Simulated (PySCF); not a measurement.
# Run report: C₂H₁₀OSi₂, spin–spin coupling calculation

C₂H₁₀OSi₂, SMILES C[SiH](C)O[SiH3], computed with BP86/aug-pcSseg-1 indirect spin-spin coupling, non-relativistic, IEF-PCM dichloromethane (PySCF 2.14.0).

The geometry comes from this level: GFN2-xTB. It belongs to a series of runs on one base structure; here: solvent dichloromethane; BP86/aug-pcSseg-1; guess vsap. Figures and captions count atoms from 1; the log counts them from 0 in places.

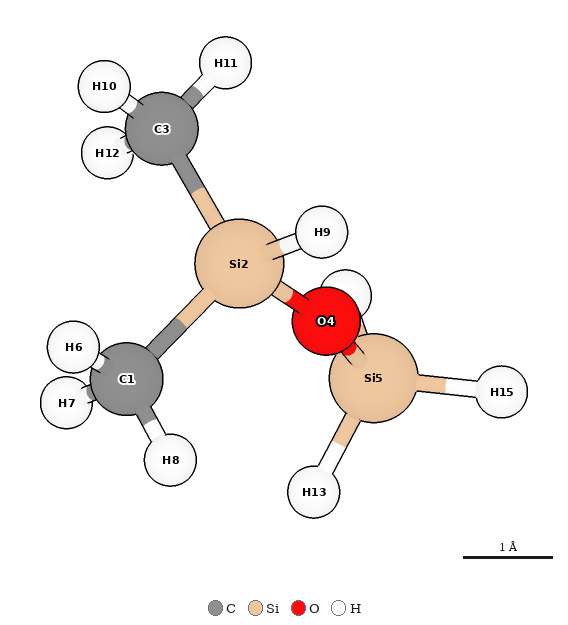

Figure 1. The structure (ball-and-stick view, seen at a tilt; atoms are numbered from 1 in the order of the input). Bond lengths as drawn: C–H 1.09 Å, C–Si 1.90 Å, H–Si 1.46 to 1.47 Å and O–Si 1.62 to 1.63 Å.

The input:
```
{"job": {"kind": "j", "xc": "BP86", "basis": "aug-pcSseg-1", "solvent": "dichloromethane", "scf": {"guess": "vsap"}}, "charge": 0, "multiplicity": 1}
C     -1.693805    -1.038912    -0.433436
Si    -0.611419     0.119873     0.611983
C     -0.673072     1.890370    -0.072677
O      0.928109    -0.411595     0.581254
Si     2.406448    -0.805798     0.060374
H     -2.744333    -0.778681    -0.348406
H     -1.428523    -0.996719    -1.486807
H     -1.583985    -2.070414    -0.111963
H     -0.954105     0.059065     2.036550
H     -1.681755     2.290849    -0.048841
H     -0.040496     2.557179     0.505952
H     -0.327693     1.927410    -1.102756
H      2.269413    -1.878569    -0.925551
H      3.007412     0.383720    -0.543942
H      3.123392    -1.239787     1.256355
```

The first line tells a small driver script what to run in PySCF; the rest is the geometry in Å.

Run on 1 CPU thread, shared host.

Launched with:
```bash
OMP_NUM_THREADS=1 python <driver script> task.json out
```

Log:
```
final grid: 111200 points
cycle   1  E = -726.9856228535  dE =  8.229e+00  |g| = 4.525e+00  |ddm| = 9.498e+02
cycle   2  E = -714.4274681131  dE =  1.256e+01  |g| = 9.112e+00  |ddm| = 9.458e+02
cycle   3  E = -733.0818109445  dE = -1.865e+01  |g| = 3.943e+00  |ddm| = 2.619e+01
cycle   4  E = -735.7763453462  dE = -2.695e+00  |g| = 1.752e+00  |ddm| = 5.537e+00
cycle   5  E = -736.3664442538  dE = -5.901e-01  |g| = 9.265e-01  |ddm| = 3.952e+00
cycle   6  E = -736.5499338314  dE = -1.835e-01  |g| = 1.757e-01  |ddm| = 2.249e+00
cycle   7  E = -736.5519036218  dE = -1.970e-03  |g| = 1.685e-01  |ddm| = 5.397e-01
cycle   8  E = -736.5568350053  dE = -4.931e-03  |g| = 3.535e-02  |ddm| = 3.106e-01
cycle   9  E = -736.5571098868  dE = -2.749e-04  |g| = 7.989e-03  |ddm| = 7.897e-02
cycle  10  E = -736.5571242312  dE = -1.434e-05  |g| = 7.140e-04  |ddm| = 1.451e-02
cycle  11  E = -736.5571243032  dE = -7.201e-08  |g| = 1.941e-04  |ddm| = 2.676e-03
cycle  12  E = -736.5571243622  dE = -5.896e-08  |g| = 1.058e-04  |ddm| = 4.522e-04
cycle  13  E = -736.5571243127  dE =  4.947e-08  |g| = 2.635e-05  |ddm| = 1.486e-04
cycle  14  E = -736.5571243129  dE = -1.912e-10  |g| = 3.034e-06  |ddm| = 6.184e-05
converged SCF energy = -736.5571243129

Indirect spin-spin couplings (Hz)
  i      j    bonds     total        FC       PSO       DSO        SD
  0 C    1 Si   1    -56.845   -57.954     2.363    -0.095    -1.159
  0 C    2 C    2      4.778     4.973    -0.175    -0.020         -
  0 C    3 O    2     -1.756    -1.992     0.234     0.003         -
  0 C    4 Si   3      0.103     0.088    -0.020     0.029     0.006
  0 C    5 H    1    127.874   125.288     1.931     0.655         -
  0 C    6 H    1    131.294   128.743     1.870     0.681         -
  0 C    7 H    1    129.482   126.926     1.884     0.671         -
  0 C    8 H    2      9.509     9.808    -0.057    -0.242         -
  0 C    9 H    3     -0.354    -0.321    -0.001    -0.032         -
  0 C   10 H    3      4.374     4.551     0.219    -0.396         -
  0 C   11 H    3      0.254     0.294    -0.022    -0.018         -
  0 C   12 H    4      0.157     0.117    -0.012     0.051         -
  1 Si   2 C    1    -56.561   -57.667     2.362    -0.096    -1.161
  1 Si   3 O    1     -6.886    -1.823    -5.487     0.077     0.347
  1 Si   4 Si   2     -0.728    -0.888    -0.150    -0.060     0.370
  1 Si   5 H    2      2.177     2.121     0.194     0.064    -0.203
  1 Si   6 H    2      6.177     5.964     0.282     0.064    -0.133
  1 Si   7 H    2      6.710     6.514     0.282     0.064    -0.150
  1 Si   8 H    1   -189.967  -190.331     1.114    -0.407    -0.344
  1 Si   9 H    2      2.175     2.122     0.191     0.066    -0.204
  1 Si  10 H    2      6.551     6.335     0.298     0.065    -0.147
  1 Si  11 H    2      6.319     6.126     0.269     0.059    -0.135
  1 Si  12 H    3      0.021    -0.012    -0.105     0.168    -0.031
  1 Si  13 H    3      0.071     0.036    -0.098     0.161    -0.028
  1 Si  14 H    3     -3.362    -3.358    -0.197     0.253    -0.061
  2 C    3 O    2     -1.546    -1.794     0.245     0.003         -
  2 C    4 Si   3      0.065     0.049    -0.017     0.027     0.006
  2 C    5 H    3     -0.404    -0.364     0.012    -0.053         -
  2 C    6 H    3      0.415     0.448    -0.033    -0.000         -
  2 C    7 H    3      4.241     4.418     0.218    -0.395         -
  2 C    8 H    2      9.416     9.716    -0.054    -0.245         -
  2 C    9 H    1    128.232   125.653     1.922     0.656         -
  2 C   10 H    1    129.447   126.893     1.884     0.670         -
  2 C   11 H    1    130.987   128.429     1.873     0.685         -
  2 C   13 H    4      0.153     0.105    -0.018     0.066         -
  3 O    4 Si   1     -3.236     2.032    -5.702     0.061     0.373
  3 O    5 H    3     -3.917    -4.101    -0.038     0.222         -
  3 O    6 H    3      0.121     0.126    -0.004    -0.001         -
  3 O    7 H    3     -0.143    -0.108     0.004    -0.040         -
  3 O    8 H    2    -10.505   -10.605     0.068     0.032         -
  3 O    9 H    3     -3.781    -3.966    -0.038     0.224         -
  3 O   10 H    3     -0.005     0.023    -0.002    -0.026         -
  3 O   11 H    3     -0.019    -0.010     0.006    -0.016         -
  3 O   12 H    2     -4.596    -4.644    -0.066     0.114         -
  3 O   13 H    2     -4.382    -4.432    -0.064     0.115         -
  3 O   14 H    2     -8.377    -8.410    -0.048     0.080         -
  4 Si   8 H    3     -3.446    -3.429    -0.219     0.271    -0.069
  4 Si  12 H    1   -184.736  -185.105     1.038    -0.261    -0.408
  4 Si  13 H    1   -183.994  -184.362     1.038    -0.262    -0.407
  4 Si  14 H    1   -191.970  -192.336     1.031    -0.255    -0.409
  5 H    6 H    2    -12.671   -12.962     2.740    -2.450         -
  5 H    7 H    2    -12.647   -12.934     2.770    -2.483         -
  5 H    8 H    3     -0.473    -0.258     0.265    -0.480         -
  5 H    9 H    4      0.548     0.436    -0.461     0.573         -
  5 H   10 H    4     -0.439    -0.125     0.977    -1.291         -
  5 H   12 H    5     -0.173    -0.073     0.642    -0.742         -
  5 H   13 H    5     -0.287     0.012     0.709    -1.008         -
  5 H   14 H    5     -0.306     0.027     0.746    -1.079         -
  6 H    7 H    2    -12.285   -12.597     2.687    -2.375         -
  6 H    8 H    3      5.294     6.219     1.422    -2.346         -
  6 H   10 H    4     -0.369    -0.082     0.973    -1.260         -
  6 H   11 H    4      0.195     0.015    -0.664     0.843         -
  6 H   12 H    5      0.268     0.035    -0.430     0.663         -
  6 H   13 H    5     -0.160    -0.012     0.129    -0.277         -
  6 H   14 H    5     -0.400    -0.002     0.575    -0.973         -
  7 H    8 H    3      0.080     0.298     0.234    -0.452         -
  7 H    9 H    4     -0.324    -0.012     0.998    -1.310         -
  7 H   10 H    4      1.489     1.963     1.179    -1.653         -
  7 H   11 H    4     -0.425    -0.137     0.945    -1.234         -
  7 H   12 H    5      0.191    -0.001    -0.306     0.498         -
  7 H   13 H    5     -0.360     0.005     0.583    -0.948         -
  7 H   14 H    5     -0.227    -0.015     0.273    -0.485         -
  8 H    9 H    3     -0.699    -0.440     0.336    -0.596         -
  8 H   10 H    3      0.351     0.542     0.183    -0.373         -
  8 H   11 H    3      5.093     6.023     1.418    -2.348         -
  8 H   12 H    4     -0.308     0.197     0.786    -1.290         -
  8 H   13 H    4     -0.351     0.128     0.749    -1.228         -
  9 H   10 H    2    -12.608   -12.895     2.774    -2.488         -
  9 H   11 H    2    -12.657   -12.949     2.737    -2.444         -
  9 H   12 H    5     -0.278     0.008     0.695    -0.981         -
  9 H   13 H    5     -0.163    -0.076     0.640    -0.727         -
  9 H   14 H    5     -0.332     0.013     0.762    -1.106         -
 10 H   11 H    2    -12.273   -12.589     2.683    -2.367         -
 10 H   12 H    5     -0.355     0.002     0.579    -0.936         -
 10 H   13 H    5      0.209    -0.001    -0.327     0.537         -
 10 H   14 H    5     -0.244    -0.017     0.295    -0.523         -
 11 H   13 H    5      0.319     0.052    -0.507     0.773         -
 11 H   14 H    5     -0.418    -0.003     0.567    -0.982         -
 12 H   13 H    2      6.678     7.937     0.883    -2.142         -
 12 H   14 H    2      6.766     8.111     0.951    -2.295         -
 13 H   14 H    2      6.643     7.983     0.946    -2.285         -
```

Results in brief:

```tsv
quantity	value
outcome	converged
total energy	−736.557124 hartree
HOMO	−6.81 eV
LUMO	−0.66 eV
dipole moment	1.12 D
wall time	32 s
peak memory	0.9 GiB
```

Remarks:

Settings chosen away from the usual ones: solvent dichloromethane; BP86/aug-pcSseg-1; guess vsap.

Hardware used: one thread of Arm Neoverse V1. The machine was shared with other jobs.
